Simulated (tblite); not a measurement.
**Geometry relaxation of C4H12Si2 (part 1 of 2)**

C4H12Si2, SMILES C[Si]1(C)C[SiH2]C1, computed with GFN2-xTB geometry optimisation, gas phase (tblite 0.8.0).

It belongs to a series of runs on one base structure; here: H on Si replaced by CH3.

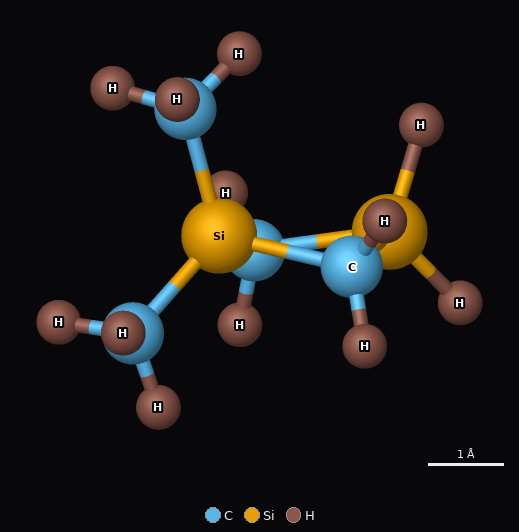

Figure 1. The structure as given in the input (ball-and-stick view, seen at a tilt).

Summary:

| quantity | value |
| --- | --- |
| outcome | converged |
| total energy | −492.1461 eV |
| hardware | 1 CPU thread, shared host |
| wall time | 1.9 s |
| peak memory | 0.18 GiB |

The input:
```
{"job": {"kind": "relax", "xc": "GFN2-xTB", "basis": "xTB"}, "charge": 0, "multiplicity": 1}
C     -1.408300    -1.659500    -0.113900
Si    -0.452800    -0.102700    -0.073400
C     -1.399400     1.425500    -0.306700
C      0.671800    -0.027200     1.440600
Si     2.062900     0.523600     0.289300
C      1.069900    -0.203600    -1.171200
H     -2.187800    -1.668500     0.659400
H     -0.777100    -2.531200     0.045100
H     -1.916100    -1.786600    -1.075200
H     -0.785000     2.323700    -0.266700
H     -2.184200     1.540600     0.455600
H     -1.917700     1.427500    -1.279500
H      0.860400    -1.004000     1.921700
H      0.398000     0.695300     2.207900
H      2.172800     2.012400     0.206100
H      3.354300    -0.158000     0.536900
H      1.052000     0.424600    -2.060400
H      1.377500    -1.225400    -1.427000
```

The first line tells a small driver script what to run in tblite; the rest is the geometry in Å.

Run as:
```bash
OMP_NUM_THREADS=1 python <driver script> task.json out
```

What the program printed:
```
step      E/eV     max force
  0    -491.78798    2.550
  1    -491.93204    0.674
  2    -491.96871    0.401
  3    -492.00632    0.424
  4    -492.02676    0.432
  5    -492.04748    0.316
  6    -492.06413    0.248
  7    -492.07503    0.209
  8    -492.08088    0.189
  9    -492.08503    0.165
 10    -492.09006    0.178
 11    -492.09586    0.216
 12    -492.10007    0.151
 13    -492.10201    0.082
 14    -492.10299    0.065
 15    -492.10391    0.076
 16    -492.10501    0.077
 17    -492.10618    0.086
 18    -492.10737    0.089
 19    -492.10872    0.103
 20    -492.11035    0.138
 21    -492.11197    0.115
 22    -492.11317    0.069
 23    -492.11404    0.077
 24    -492.11493    0.098
 25    -492.11615    0.134
 26    -492.11774    0.126
 27    -492.11932    0.082
 28    -492.12048    0.076
 29    -492.12132    0.085
 30    -492.12210    0.092
 31    -492.12271    0.064
 32    -492.12309    0.039
 33    -492.12335    0.036
 34    -492.12361    0.036
 35    -492.12393    0.051
 36    -492.12428    0.052
 37    -492.12460    0.044
 38    -492.12492    0.052
 39    -492.12533    0.071
 40    -492.12584    0.068
 41    -492.12640    0.058
 42    -492.12694    0.057
 43    -492.12747    0.053
 44    -492.12808    0.077
 45    -492.12877    0.070
 46    -492.12940    0.060
 47    -492.12990    0.063
 48    -492.13037    0.056
 49    -492.13097    0.075
 50    -492.13166    0.071
 51    -492.13226    0.049
 52    -492.13272    0.053
 53    -492.13319    0.054
 54    -492.13395    0.077
 55    -492.13526    0.100
 56    -492.13701    0.099
 57    -492.13846    0.072
 58    -492.13932    0.055
 59    -492.13982    0.052
 60    -492.14014    0.051
 61    -492.14050    0.060
 62    -492.14081    0.055
 63    -492.14128    0.039
 64    -492.14145    0.038
 65    -492.14174    0.032
 66    -492.14189    0.035
 67    -492.14207    0.035
 68    -492.14224    0.040
 69    -492.14247    0.044
 70    -492.14279    0.045
 71    -492.14327    0.054
 72    -492.14394    0.081
 73    -492.14453    0.080
 74    -492.14502    0.085
 75    -492.14539    0.050
 76    -492.14564    0.027
 77    -492.14581    0.026
 78    -492.14592    0.027
 79    -492.14597    0.021
 80    -492.14601    0.017
 81    -492.14605    0.012
 82    -492.14609    0.014
 83    -492.14611    0.011
 84    -492.14612    0.005
```

Trajectory as extended XYZ (Å, eV, eV/Å), 27 of the 85 frames kept, from step=0 to step=84:
```
18
Properties=species:S:1:pos:R:3:forces:R:3 step=0 energy=-491.78798
C    -1.4083   -1.6595   -0.1139   -1.4640  -1.4040  -0.0460
Si   -0.4528   -0.1027   -0.0734    0.8970  -0.9110   0.3210
C    -1.3994    1.4255   -0.3067   -1.7000   1.8510  -0.4290
C     0.6718   -0.0272    1.4406    0.1630  -0.0170   0.8870
Si    2.0629    0.5236    0.2893    1.0830   0.1650  -0.0870
C     1.0699   -0.2036   -1.1712    0.6190   0.2470  -0.4250
H    -2.1878   -1.6685    0.6594    0.2240  -0.0980  -0.2540
H    -0.7771   -2.5312    0.0451   -0.0950   0.0820  -0.0240
H    -1.9161   -1.7866   -1.0752    0.0860  -0.0780   0.2320
H    -0.7850    2.3237   -0.2667   -0.0220  -0.1320  -0.0140
H    -2.1842    1.5406    0.4556    0.2640  -0.0180  -0.2530
H    -1.9177    1.4275   -1.2795    0.2000   0.0640   0.3710
H     0.8604   -1.0040    1.9217   -0.1420   0.5940  -0.1980
H     0.3980    0.6953    2.2079    0.0480  -0.2200   0.0860
H     2.1728    2.0124    0.2061    0.0210  -0.5400   0.0360
H     3.3543   -0.1580    0.5369   -0.1790   0.2610  -0.0550
H     1.0520    0.4246   -2.0604    0.1200  -0.3170  -0.0710
H     1.3775   -1.2254   -1.4270   -0.1240   0.4690  -0.0770
18
Properties=species:S:1:pos:R:3:forces:R:3 step=3 energy=-492.00632
C    -1.4537   -1.7080   -0.1165    0.1080   0.1830  -0.0040
Si   -0.4435   -0.1269   -0.0624   -0.1020   0.1020  -0.0420
C    -1.4393    1.4668   -0.3165    0.1760  -0.2880   0.0570
C     0.6940   -0.0140    1.4618    0.0700   0.1930  -0.1680
Si    2.1068    0.5263    0.2878   -0.0580  -0.1050   0.0620
C     1.1063   -0.1834   -1.1755   -0.0810   0.1400   0.1040
H    -2.1977   -1.6815    0.6613   -0.2580  -0.2320   0.0710
H    -0.7845   -2.5404    0.0446   -0.1340  -0.2510  -0.0040
H    -1.9263   -1.8005   -1.0799   -0.2200  -0.2350  -0.1060
H    -0.7849    2.3290   -0.2684   -0.0820   0.0480  -0.0250
H    -2.1907    1.5484    0.4559   -0.1530   0.1580   0.0050
H    -1.9232    1.4381   -1.2819   -0.1430   0.1650  -0.0810
H     0.8567   -0.9824    1.9216    0.0700   0.0490   0.1030
H     0.3982    0.6900    2.2263    0.0480   0.0180   0.1790
H     2.1772    1.9831    0.2083    0.1200   0.0260   0.0120
H     3.3593   -0.1467    0.5359    0.4170  -0.0500   0.0590
H     1.0612    0.4113   -2.0775    0.1250  -0.0260  -0.1390
H     1.3756   -1.2029   -1.4366    0.0970   0.1050  -0.0820
18
Properties=species:S:1:pos:R:3:forces:R:3 step=6 energy=-492.06413
C    -1.4743   -1.7235   -0.1187   -0.0300   0.0030   0.0070
Si   -0.4515   -0.1299   -0.0607    0.0170  -0.0060  -0.0410
C    -1.4488    1.4632   -0.3174   -0.1260   0.0820  -0.0310
C     0.7116    0.0127    1.4620   -0.2180  -0.1120   0.0360
Si    2.1366    0.5150    0.2952    0.0500  -0.0230   0.0230
C     1.1183   -0.1577   -1.1717   -0.1990  -0.1040  -0.0780
H    -2.2319   -1.7202    0.6646    0.0580  -0.1060  -0.2040
H    -0.8121   -2.5732    0.0425   -0.2090   0.0280  -0.0360
H    -1.9581   -1.8390   -1.0882   -0.0010  -0.0650   0.2240
H    -0.7972    2.3349   -0.2726   -0.0940  -0.1260   0.0010
H    -2.2113    1.5730    0.4529    0.0610   0.0250  -0.1400
H    -1.9429    1.4655   -1.2886    0.0190   0.0260   0.1530
H     0.8639   -0.9579    1.9317    0.0830   0.0530  -0.0220
H     0.4072    0.6893    2.2571    0.1310   0.0590  -0.1100
H     2.1978    1.9691    0.2115    0.1720   0.1210   0.0170
H     3.4128   -0.1430    0.5421    0.1380   0.0310   0.0120
H     1.0840    0.4018   -2.1027    0.0710   0.1300   0.1260
H     1.3871   -1.1736   -1.4509    0.0780  -0.0160   0.0630
18
Properties=species:S:1:pos:R:3:forces:R:3 step=10 energy=-492.09006
C    -1.4846   -1.7294   -0.1190   -0.0060  -0.0100  -0.0060
Si   -0.4624   -0.1334   -0.0652   -0.0360   0.0000   0.0010
C    -1.4624    1.4643   -0.3199    0.0480  -0.0830   0.0140
C     0.7007    0.0121    1.4577    0.1300   0.0320  -0.0740
Si    2.1491    0.5096    0.2988   -0.0590   0.0090  -0.0120
C     1.1092   -0.1581   -1.1717    0.0930   0.0260   0.0960
H    -2.2464   -1.7477    0.6468   -0.1210   0.0370   0.1250
H    -0.8461   -2.5887    0.0382    0.0800  -0.0920   0.0200
H    -1.9765   -1.8620   -1.0717   -0.0780   0.0180  -0.1580
H    -0.8082    2.3264   -0.2732    0.0540   0.0340   0.0070
H    -2.2211    1.5859    0.4416   -0.0920  -0.0090   0.0770
H    -1.9555    1.4783   -1.2826   -0.0680  -0.0220  -0.1060
H     0.8781   -0.9476    1.9349   -0.0080  -0.0420   0.0080
H     0.4291    0.7023    2.2512    0.0170   0.0470  -0.0870
H     2.2376    1.9728    0.2169    0.1310  -0.0560   0.0240
H     3.4470   -0.1316    0.5447   -0.0750   0.0790  -0.0200
H     1.1019    0.4209   -2.0912   -0.0030   0.0510   0.0920
H     1.4017   -1.1679   -1.4479   -0.0070  -0.0180   0.0000
18
Properties=species:S:1:pos:R:3:forces:R:3 step=13 energy=-492.10201
C    -1.4993   -1.7423   -0.1202   -0.0230   0.0120  -0.0090
Si   -0.4727   -0.1410   -0.0670    0.0330  -0.0040   0.0110
C    -1.4739    1.4632   -0.3221    0.0240  -0.0780   0.0100
C     0.7078    0.0113    1.4490    0.0300   0.0240  -0.0080
Si    2.1540    0.5103    0.2986    0.0070   0.0070   0.0240
C     1.1164   -0.1579   -1.1617   -0.0570   0.0150   0.0230
H    -2.2662   -1.7585    0.6462   -0.0110   0.0390   0.0450
H    -0.8606   -2.6057    0.0371    0.0030   0.0040   0.0000
H    -1.9952   -1.8717   -1.0755   -0.0030   0.0240  -0.0550
H    -0.8088    2.3216   -0.2724   -0.0460  -0.0480  -0.0110
H    -2.2360    1.5904    0.4415    0.0240  -0.0320  -0.0180
H    -1.9702    1.4812   -1.2882    0.0210  -0.0190   0.0280
H     0.8861   -0.9453    1.9358   -0.0310   0.0310   0.0050
H     0.4473    0.7187    2.2304   -0.0310  -0.0040  -0.0210
H     2.2852    1.9670    0.2243    0.0650   0.0260   0.0080
H     3.4548   -0.1109    0.5427    0.0250  -0.0230   0.0050
H     1.1128    0.4431   -2.0662   -0.0120  -0.0330   0.0070
H     1.4098   -1.1672   -1.4441   -0.0170   0.0600  -0.0420
18
Properties=species:S:1:pos:R:3:forces:R:3 step=16 energy=-492.10501
C    -1.5051   -1.7433   -0.1215   -0.0070   0.0040   0.0010
Si   -0.4714   -0.1447   -0.0652   -0.0180  -0.0490   0.0170
C    -1.4734    1.4536   -0.3213   -0.0320   0.0200  -0.0060
C     0.7123    0.0141    1.4469   -0.0530  -0.0030   0.0250
Si    2.1570    0.5122    0.3006    0.0530   0.0170  -0.0210
C     1.1128   -0.1554   -1.1572    0.0430   0.0160  -0.0280
H    -2.2701   -1.7543    0.6510    0.0400   0.0150  -0.0620
H    -0.8634   -2.6070    0.0367   -0.0630   0.0420  -0.0150
H    -1.9982   -1.8692   -1.0823    0.0210   0.0230   0.0700
H    -0.8138    2.3147   -0.2735    0.0110  -0.0190   0.0020
H    -2.2358    1.5855    0.4402    0.0020  -0.0530   0.0110
H    -1.9701    1.4775   -1.2864    0.0080  -0.0560  -0.0020
H     0.8833   -0.9412    1.9371    0.0030   0.0120   0.0200
H     0.4457    0.7219    2.2241   -0.0270   0.0290   0.0190
H     2.3026    1.9688    0.2269    0.0440   0.0050   0.0080
H     3.4582   -0.1105    0.5428    0.0130  -0.0300   0.0020
H     1.1119    0.4435   -2.0613   -0.0370   0.0320  -0.0280
H     1.4086   -1.1599   -1.4491   -0.0020  -0.0030  -0.0130
18
Properties=species:S:1:pos:R:3:forces:R:3 step=19 energy=-492.10872
C    -1.5131   -1.7420   -0.1232    0.0480   0.0350   0.0090
Si   -0.4714   -0.1549   -0.0615    0.0530   0.0810  -0.0340
C    -1.4768    1.4396   -0.3207    0.0040   0.0030   0.0010
C     0.7117    0.0183    1.4458    0.0290   0.0320   0.0110
Si    2.1669    0.5166    0.3010   -0.0360  -0.0280   0.0050
C     1.1132   -0.1496   -1.1541    0.0510   0.0170  -0.0370
H    -2.2733   -1.7464    0.6492   -0.0570   0.0010   0.0010
H    -0.8780   -2.6060    0.0340    0.0050  -0.0700   0.0050
H    -2.0023   -1.8622   -1.0831   -0.0440   0.0110  -0.0110
H    -0.8191    2.3006   -0.2746    0.0370   0.0210   0.0120
H    -2.2373    1.5695    0.4405   -0.0430  -0.0370   0.0390
H    -1.9706    1.4620   -1.2853   -0.0310  -0.0590  -0.0460
H     0.8809   -0.9334    1.9430    0.0270   0.0160   0.0390
H     0.4405    0.7331    2.2152   -0.0210   0.0150   0.0270
H     2.3408    1.9726    0.2327    0.0060  -0.0350   0.0050
H     3.4663   -0.1138    0.5432   -0.0180  -0.0350   0.0000
H     1.1049    0.4528   -2.0558   -0.0380   0.0540  -0.0300
H     1.4081   -1.1504   -1.4581    0.0290  -0.0220   0.0030
18
Properties=species:S:1:pos:R:3:forces:R:3 step=23 energy=-492.11404
C    -1.5174   -1.7366   -0.1239   -0.0100  -0.0230  -0.0010
Si   -0.4593   -0.1567   -0.0623   -0.0020  -0.0410   0.0060
C    -1.4830    1.4233   -0.3206    0.0070  -0.0120  -0.0030
C     0.7167    0.0312    1.4496    0.0090   0.0000   0.0000
Si    2.1778    0.5170    0.3032   -0.0040  -0.0140   0.0010
C     1.1224   -0.1373   -1.1597   -0.0290  -0.0050   0.0030
H    -2.2853   -1.7337    0.6442    0.0240   0.0200  -0.0110
H    -0.8997   -2.6160    0.0308   -0.0150   0.0010   0.0010
H    -2.0141   -1.8485   -1.0831    0.0160   0.0250   0.0120
H    -0.8239    2.2850   -0.2743   -0.0730   0.0230  -0.0090
H    -2.2446    1.5390    0.4452    0.0160   0.0040  -0.0440
H    -1.9757    1.4283   -1.2884   -0.0050   0.0090   0.0410
H     0.8833   -0.9150    1.9599    0.0330   0.0360   0.0160
H     0.4282    0.7503    2.2108    0.0330   0.0090  -0.0170
H     2.3911    1.9685    0.2415   -0.0300  -0.0350  -0.0010
H     3.4720   -0.1292    0.5439   -0.0530  -0.0430  -0.0030
H     1.0883    0.4741   -2.0567    0.0380   0.0110   0.0230
H     1.4144   -1.1375   -1.4719    0.0450   0.0360  -0.0140
18
Properties=species:S:1:pos:R:3:forces:R:3 step=26 energy=-492.11774
C    -1.5195   -1.7360   -0.1242   -0.0180  -0.0060  -0.0040
Si   -0.4496   -0.1625   -0.0628   -0.0720  -0.0760   0.0700
C    -1.4842    1.4085   -0.3208   -0.0210   0.0100  -0.0010
C     0.7236    0.0406    1.4515   -0.0780  -0.0360   0.0020
Si    2.1804    0.5126    0.3051    0.0340   0.0210  -0.0560
C     1.1233   -0.1301   -1.1631    0.0720   0.0100   0.0250
H    -2.2910   -1.7206    0.6407    0.0490   0.0060   0.0010
H    -0.9158   -2.6264    0.0293   -0.0390   0.0420  -0.0110
H    -2.0203   -1.8335   -1.0834    0.0440  -0.0010   0.0130
H    -0.8426    2.2816   -0.2758   -0.0120   0.0400  -0.0170
H    -2.2481    1.5189    0.4403   -0.0300  -0.0100   0.0440
H    -1.9820    1.4066   -1.2838   -0.0100   0.0040  -0.0460
H     0.8941   -0.8951    1.9763    0.0240  -0.0290   0.0210
H     0.4279    0.7647    2.2036    0.0330   0.0540  -0.0090
H     2.4171    1.9569    0.2472   -0.0260   0.0300  -0.0070
H     3.4622   -0.1510    0.5437    0.0050  -0.0740   0.0050
H     1.0854    0.4929   -2.0513    0.0320   0.0080   0.0100
H     1.4305   -1.1219   -1.4843    0.0130   0.0060  -0.0390
18
Properties=species:S:1:pos:R:3:forces:R:3 step=29 energy=-492.12132
C    -1.5258   -1.7356   -0.1252    0.0000   0.0240   0.0010
Si   -0.4441   -0.1754   -0.0569    0.0230   0.0790  -0.0200
C    -1.4902    1.3907   -0.3211   -0.0420   0.0160   0.0000
C     0.7255    0.0485    1.4539    0.0380  -0.0030   0.0100
Si    2.1886    0.5100    0.3032    0.0130  -0.0030   0.0360
C     1.1308   -0.1203   -1.1636   -0.0040  -0.0120   0.0060
H    -2.2951   -1.7042    0.6382   -0.0160  -0.0170   0.0430
H    -0.9410   -2.6359    0.0261    0.0090  -0.0130  -0.0030
H    -2.0248   -1.8161   -1.0846    0.0030  -0.0270  -0.0390
H    -0.8669    2.2783   -0.2798    0.0010  -0.0160  -0.0130
H    -2.2564    1.4917    0.4399   -0.0210  -0.0090   0.0340
H    -1.9906    1.3792   -1.2836    0.0040  -0.0020  -0.0290
H     0.9087   -0.8736    1.9990   -0.0160  -0.0190   0.0120
H     0.4313    0.7897    2.1911    0.0180   0.0170  -0.0250
H     2.4524    1.9485    0.2541   -0.0200   0.0480  -0.0090
H     3.4534   -0.1855    0.5440    0.0110  -0.0560   0.0050
H     1.0849    0.5177   -2.0414    0.0150   0.0010   0.0200
H     1.4505   -1.1014   -1.5048   -0.0140  -0.0060  -0.0310
18
Properties=species:S:1:pos:R:3:forces:R:3 step=32 energy=-492.12309
C    -1.5272   -1.7333   -0.1253    0.0100   0.0070   0.0020
Si   -0.4417   -0.1721   -0.0560    0.0140   0.0040  -0.0200
C    -1.4971    1.3892   -0.3214   -0.0040  -0.0080  -0.0010
C     0.7292    0.0495    1.4562    0.0330   0.0120  -0.0090
Si    2.1934    0.5084    0.3055    0.0210  -0.0100   0.0190
C     1.1345   -0.1189   -1.1629   -0.0030   0.0010   0.0000
H    -2.2953   -1.7020    0.6419    0.0060  -0.0090  -0.0230
H    -0.9470   -2.6381    0.0247    0.0160   0.0250   0.0010
H    -2.0234   -1.8147   -1.0880   -0.0010  -0.0050   0.0250
H    -0.8757    2.2787   -0.2831   -0.0180  -0.0160   0.0030
H    -2.2617    1.4842    0.4438   -0.0030   0.0050  -0.0260
H    -1.9930    1.3730   -1.2872   -0.0120   0.0000   0.0230
H     0.9119   -0.8700    2.0074   -0.0360   0.0140  -0.0040
H     0.4365    0.7992    2.1858    0.0140  -0.0070  -0.0090
H     2.4532    1.9508    0.2540   -0.0060  -0.0200   0.0000
H     3.4501   -0.2058    0.5449   -0.0070  -0.0070   0.0010
H     1.0891    0.5244   -2.0367    0.0050   0.0180   0.0150
H     1.4554   -1.0961   -1.5153   -0.0300  -0.0050   0.0030
18
Properties=species:S:1:pos:R:3:forces:R:3 step=36 energy=-492.12428
C    -1.5263   -1.7291   -0.1252    0.0090  -0.0050  -0.0010
Si   -0.4358   -0.1713   -0.0575   -0.0170   0.0010   0.0280
C    -1.5032    1.3810   -0.3217    0.0000   0.0020  -0.0030
C     0.7369    0.0545    1.4552   -0.0520  -0.0040   0.0000
Si    2.2027    0.5041    0.3089   -0.0100  -0.0270  -0.0360
C     1.1392   -0.1149   -1.1620    0.0090   0.0130  -0.0010
H    -2.2961   -1.6987    0.6392    0.0040   0.0100   0.0150
H    -0.9502   -2.6356    0.0238    0.0400  -0.0010   0.0090
H    -2.0246   -1.8109   -1.0858    0.0020   0.0060  -0.0160
H    -0.8888    2.2740   -0.2848    0.0050   0.0210   0.0030
H    -2.2689    1.4737    0.4413   -0.0140  -0.0060   0.0110
H    -2.0005    1.3619   -1.2856   -0.0170  -0.0080  -0.0180
H     0.9066   -0.8607    2.0162   -0.0080  -0.0080  -0.0030
H     0.4435    0.8103    2.1770    0.0040   0.0210   0.0120
H     2.4637    1.9458    0.2560    0.0130  -0.0200   0.0030
H     3.4476   -0.2269    0.5460    0.0340  -0.0070   0.0070
H     1.0920    0.5392   -2.0273    0.0110   0.0080  -0.0070
H     1.4534   -1.0901   -1.5253   -0.0130   0.0050  -0.0010
18
Properties=species:S:1:pos:R:3:forces:R:3 step=39 energy=-492.12533
C    -1.5233   -1.7271   -0.1251    0.0020  -0.0100   0.0010
Si   -0.4348   -0.1688   -0.0559   -0.0160   0.0390  -0.0290
C    -1.5093    1.3778   -0.3228   -0.0240   0.0280  -0.0050
C     0.7361    0.0576    1.4543    0.0200   0.0070   0.0190
Si    2.2099    0.4951    0.3075   -0.0180  -0.0300   0.0420
C     1.1432   -0.1107   -1.1615   -0.0680  -0.0150  -0.0160
H    -2.2942   -1.6974    0.6386    0.0190   0.0030   0.0200
H    -0.9424   -2.6306    0.0249    0.0160  -0.0080   0.0030
H    -2.0237   -1.8098   -1.0848    0.0230   0.0000  -0.0150
H    -0.8981    2.2739   -0.2856   -0.0180   0.0030  -0.0070
H    -2.2768    1.4679    0.4398    0.0100  -0.0080   0.0040
H    -2.0093    1.3555   -1.2863    0.0130  -0.0030   0.0020
H     0.8972   -0.8562    2.0203    0.0010  -0.0050   0.0000
H     0.4516    0.8204    2.1727   -0.0080   0.0080   0.0020
H     2.4693    1.9375    0.2571    0.0290  -0.0270   0.0040
H     3.4519   -0.2429    0.5482    0.0050   0.0130   0.0000
H     1.0981    0.5510   -2.0210    0.0080  -0.0030  -0.0150
H     1.4458   -1.0867   -1.5321    0.0080   0.0070  -0.0130
```

Hardware used: one thread of Intel Xeon at 2.5 GHz. The machine was shared with other jobs.
